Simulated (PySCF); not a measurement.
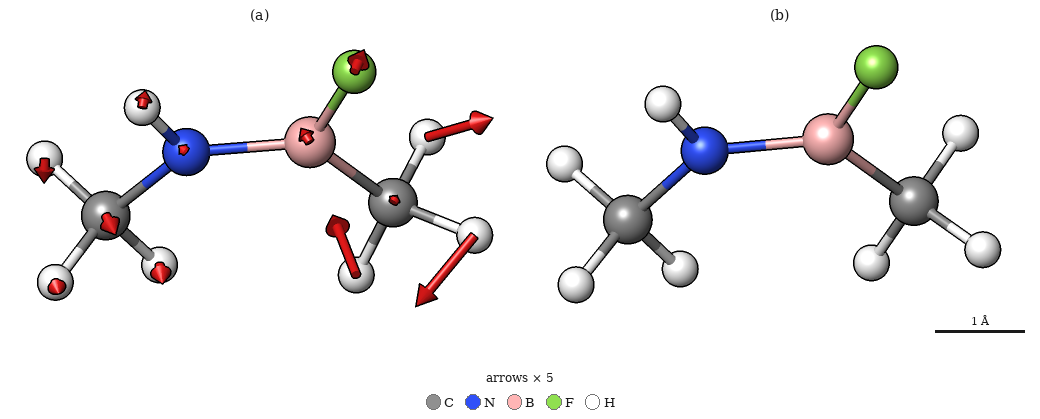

The structure of C₂H₇BFN before (left) and after (right) a relaxation, at one scale. The red arrows give the displacements, magnified 5 times.

Style: ball-and-stick. Shown from a free direction.

The start comes from GFN2-xTB. Its atoms were then displaced at random by about 0.01 Å.

All numbers below come from PBE0-D3(BJ)/def2-SVP geometry optimisation, gas phase in PySCF 2.14.0, density-fitted response routines. 

Q: What changed between the two?

A: The atom that moves furthest after the best rigid fit is an H atom (0.22 Å). By element the largest moves are H 0.22 Å, F 0.07 Å, C 0.06 Å, B 0.04 Å, N 0.02 Å. Near-neighbour distances that change, for instance: C–H 1.067 → 1.098 Å, B–C 1.547 → 1.571 Å, C–H 1.123 → 1.102 Å, H–N 1.029 → 1.015 Å. Among the angles between lasting bonds that change: C–N–H 111.8° → 114.7°, C–B–F 120.5° → 117.7°, H–C–H 103.4° → 106.1°. Over 11 geometry steps the energy falls by 0.097 eV.

The PBE0-D3(BJ)/def2-SVP geometry optimisation behind this (12 atoms in its input) took 43 s of wall time on one thread of Arm Neoverse V1, with a peak memory of 0.43 GiB. The host was shared, so the time is rough.
